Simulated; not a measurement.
**Single-point calculation, with input and output: NaP$_{2}$**

- system: NaP$_{2}$ (R-3m, 6 atoms in the cell)
- method: DFT PBE+D3(BJ), scalar-relativistic, plane waves, PAW, no spin polarisation

The structure was made by a generator, so it may or may not be a known phase. Figures and captions count atoms from 1; the log counts them from 0 in places.

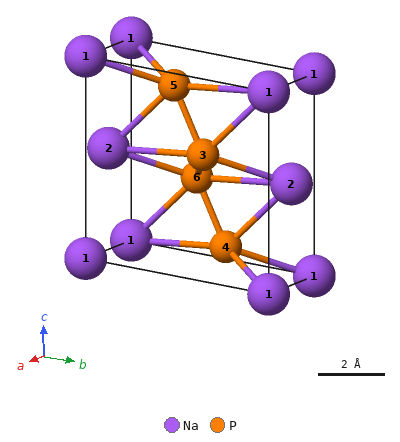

**Figure 1.** The structure as given in the input (ball-and-stick view of the cell of the calculation, seen slightly off an axis; atoms are numbered from 1 in the order of the input).

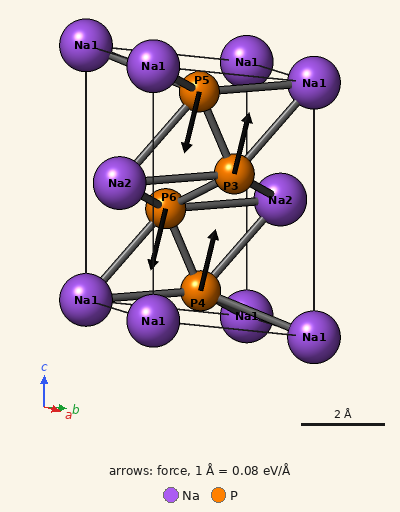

**Figure 2.** Forces on the atoms as black arrows (ball-and-stick view of the cell of the calculation, seen at an oblique angle; atoms are numbered from 1 in the order of the input). The largest act on all 4 P atoms (0.12 eV/Å). The geometry is not a stationary point of this energy.

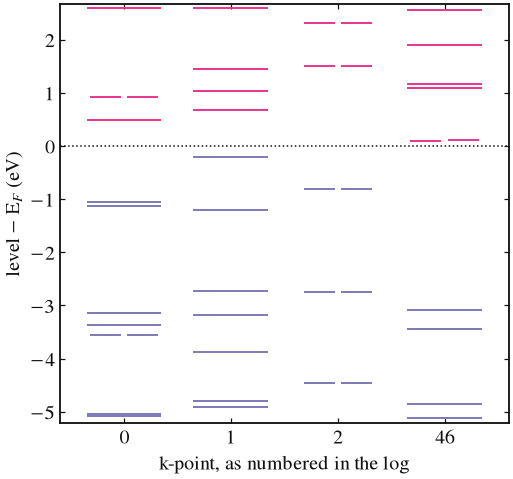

**Figure 3.** Kohn–Sham levels near the Fermi level (dotted) at the few k-points that the log prints; levels within 0.02 eV of each other stand side by side. The system is metallic on the full mesh.

These pictures come from the run below.

Input:
```yaml
crystal:
  lattice:
    - [-1.8050030358, -3.1263569658, 0.0]
    - [0.0, 2.0842379772, -5.2859726089]
    - [5.4150091073, -3.1263569658, 0.0]
  atoms:
    - { symbol: Na, position: [1.0, 1.0, 1.0] }
    - { symbol: Na, position: [0.5, 0.0, 0.5] }
    - { symbol: P, position: [0.794904001, 0.589808002, 0.5983013337] }
    - { symbol: P, position: [0.294904001, 0.589808002, 0.0983013337] }
    - { symbol: P, position: [0.705095999, 0.410191998, 0.9016986663] }
    - { symbol: P, position: [0.205095999, 0.410191998, 0.4016986663] }
basis:
  ecutwfc: 420
kpoints:
  mp_grid: { grid: [6, 6, 4] }
hamiltonian:
  xc: pbe
  dispersion: d3bj
scf:
  occupations: { method: gaussian, width: 0.2 }
  lower_state_search: "off"
output:
  forces: true
  stress: true
  eigenvalues: true
```

Launch command:
```bash
dft run input.yaml --threads 1 --pin off --max-ram 2048MiB --backend cpu --events-out ev --progress --plain --runs-dir out
```

Log:
```
Engine: dft, aarch64-unknown-linux-gnu
Pseudopotentials: kind: paw
Pseudopotential: Na, paw, valence charge 9, recommended cutoff 420 eV (normal), Na.paw
Pseudopotential: P, paw, valence charge 5, recommended cutoff 420 eV (normal), P.paw
Functional definition: PBE
  parameter kappa = 0.804
  parameter beta = 0.06672455060314922
  exchange = pbe_x(kappa = kappa, mu = beta*pi^2/3)
  correlation = pbe_c(beta = beta)
Crystal: 6 atoms, lattice volume = 119.317 Å³
Basis set: ecut = 420 eV, 2325 PW (Γ), exchange–correlation on 50×80×90 points (8 copies of the dense FFT grid, shifted against one another)
Bands: 25, of which v1, the nominal top of the filled ones, is band 19 counted from 1 (18 counted from 0)
Symmetry: 8 space group operations
Space group: R-3m (ITA 166), of the structure as read, at distance tolerance 4.9e-5 Å
k-points: 47 of 144
Non-local potential: Na, projectors of the file, l = 0: 3, l = 1: 2, l = 2: 1
Non-local potential: P, projectors of the file, l = 0: 2, l = 1: 2, l = 2: 2
PAW form: soft (Blöchl's): semilocal exchange-correlation on the pseudo side does not see the compensation charge
PAW one-centre angular grid: Na, 110 points (default); XC on 64 Gauss nodes
PAW one-centre angular grid: P, 110 points (default); XC on 64 Gauss nodes
Initial density: superposition of atomic densities (neutral atoms: chi_scale 0, normalization atom), corrected by the library's trained network
Initial wavefunctions: pseudopotential atomic-orbital guess
Functional: x = pbe(κ = 0.804, μ = 0.2195149727645171), c = pbe(β = 0.06672455060314922)
SCF iter   1: F=—  HF=-5998.179169 eV  |F-HF|=—  |Δ(HF+E_count)|=         —  Δρ=3.86e-3  dr2=2.38e-2  ethr=1.77e-3  ⟨swp⟩=7.4  Hψ=6185  notcnv=0
preconditioner: auto → Kerker (q_TF=auto, 2.255 Å⁻¹)  [metal: Δε(μ)=0.126 eV  Ē_g=8.621 eV  σ=0.200 eV  W_gap=0.34  n_scr=24 (ndim 8)  ℏωp=15.9 eV  f_vac=0.000  D(μ)=1.65/eV (n_scr^D=6)]
SCF iter   2: F=—  HF=-5998.174611 eV  |F-HF|=—  |Δ(HF+E_count)|=   4.56e-3  Δρ=2.34e-3  dr2=1.05e-2  ethr=6.26e-5  ⟨swp⟩=2.0  Hψ=1788  notcnv=0
SCF iter   3: F=—  HF=-5998.173321 eV  |F-HF|=—  |Δ(HF+E_count)|=   1.29e-3  Δρ=7.28e-4  dr2=4.61e-4  ethr=2.77e-5  ⟨swp⟩=2.2  Hψ=1648  notcnv=0
SCF iter   4: F=—  HF=-5998.173189 eV  |F-HF|=—  |Δ(HF+E_count)|=   1.32e-4  Δρ=2.49e-4  dr2=1.39e-4  ethr=1.21e-6  ⟨swp⟩=2.0  Hψ=2029  notcnv=0
SCF iter   5: F=—  HF=-5998.173189 eV  |F-HF|=—  |Δ(HF+E_count)|=   1.80e-7  Δρ=1.00e-4  dr2=1.66e-5  ethr=3.66e-7  ⟨swp⟩=2.0  Hψ=1407  notcnv=0
SCF iter   6: F=—  HF=-5998.173183 eV  |F-HF|=—  |Δ(HF+E_count)|=   5.48e-6  Δρ=2.83e-5  dr2=1.24e-6  ethr=4.37e-8  ⟨swp⟩=2.0  Hψ=1953  notcnv=0
SCF iter   7: F=-5998.173183 eV  HF=-5998.173183 eV  |F-HF|=4.79e-9  |Δ(HF+E_count)|=   2.40e-7  Δρ=5.57e-6  dr2=5.47e-8  ethr=2.63e-10  ⟨swp⟩=8.4  Hψ=6659  notcnv=0
SCF 1 converged in 7 iterations: F = -5998.173183 eV  dr2 = 5.47e-8
  greatest PAW one-centre occupation: 0.999 electrons in one spin orbital (limit 2), on the Na atom at site 1 (counted from 0), in its partial waves of l = 0
SCF converged after 7 iterations
Free energy (F): -5998.173183 eV
Harris-Foulkes:  -5998.173183 eV  (|F-HF|=4.79e-9)
Internal energy: -5998.137604 eV  (E = F + TS)
E sigma→0 (E₀):  -5998.155394 eV
Entropy (-TS):   -0.035579 eV (-5.930 meV/atom)
Fermi energy:    7.069090 eV
--- Per-component energies (eV) ---
  E_band       = -393.827745
  E_kinetic    = 524.036196
  E_local      = -2886.960671  (includes V_loc(G=0)·N_el)
  E_nonlocal   = 365.871580
  E_hartree    = 1028.488349
  E_xc         = -324.578868
  E_vxc        = -344.203439  (∫ρ·V_xc dr)
  E_paw        = -2803.483086  (= ΣΔE_a)
  E_vpaw       = -109.550287  (= ΣTr[D̂ρ^β])
  E_aug_tail   = -0.000059  (compensation charges beyond the density's cutoff)
  E_ewald      = -1899.590892
  E_disp       = -1.920153  (pairwise vdW)
  E_smearing   = -0.035579  (= −TS)
  E_closure    = 0.000000  (closes the sum)
  Σ components = -5998.173183   (vs F -5998.173183, Δ=0.00e0)
--- Forces (eV/Å), atoms counted from 1 ---
  atom   1  Na     0.00000000     0.00000000    -0.00000000
  atom   2  Na     0.00000000     0.00000000     0.00000000
  atom   3  P      0.10309446    -0.05952161    -0.03273298
  atom   4  P      0.10309446    -0.05952161    -0.03273298
  atom   5  P     -0.10309446     0.05952161     0.03273298
  atom   6  P     -0.10309446     0.05952161     0.03273298
  max |Σ_I F_I| component: 2.78e-17 eV/Å
--- Stress (GPa, compression-positive) ---
       -0.246998      -0.416942      -0.257545
       -0.416942      -0.728441       0.148694
       -0.257545       0.148694       0.036318
  P = ⅓ Tr σ = -0.3130 GPa (-3.130 kbar)
--- Band table (eV; the first three rows and the last of 47) ---
  k-point 0: bands = ["-46.1417", "-46.1396", "-18.0900", "-18.0683", "-18.0608", "-18.0580", "-18.0485", "-18.0484", "-8.1854", "-5.8087", "-3.8377", "-0.5104", "1.9920", "2.0312", "3.5102", "3.5181", "3.7072", "3.9236", "5.9354", "6.0119", "7.5653", "7.9841", "7.9903", "9.6561", "9.7805"]
  k-point 1: bands = ["-46.1414", "-46.1399", "-18.0839", "-18.0672", "-18.0619", "-18.0566", "-18.0546", "-18.0498", "-7.9851", "-6.5015", "-2.8615", "-0.5670", "1.6345", "2.1528", "2.2681", "3.1897", "3.8954", "4.3327", "5.8617", "6.8538", "7.7530", "8.1016", "8.5105", "9.6578", "10.3379"]
  k-point 2: bands = ["-46.1407", "-46.1407", "-18.0693", "-18.0693", "-18.0646", "-18.0646", "-18.0532", "-18.0532", "-7.3987", "-7.3987", "-1.3146", "-1.3146", "1.3251", "1.3251", "2.6015", "2.6015", "4.3282", "4.3282", "6.2505", "6.2505", "8.5774", "8.5774", "9.3733", "9.3733", "11.1089"]
  k-point 46: bands = ["-46.1396", "-46.1396", "-18.0866", "-18.0865", "-18.0617", "-18.0615", "-18.0610", "-18.0610", "-5.8805", "-5.8612", "-3.6046", "-3.5807", "1.1196", "1.1265", "1.9518", "2.2073", "3.6342", "3.9922", "7.1644", "7.1800", "8.1555", "8.2362", "8.9601", "9.6197", "10.4708"]
```

Summary:

- outcome: converged
- space group (tolerance 0.01 Å): R-3m (166)
- electrons treated: 38
- free energy: −5998.1732 eV
- Fermi energy: 7.069 eV
- gap on the k-point mesh: none (metallic)
- pressure: −0.31 GPa
- largest force (length of the vector): 0.123 eV/Å
- hardware: 1 thread of Arm Neoverse V2, 24 GiB of memory available, shared host
- wall time: 6.5 s
- peak memory: 0.39 GiB
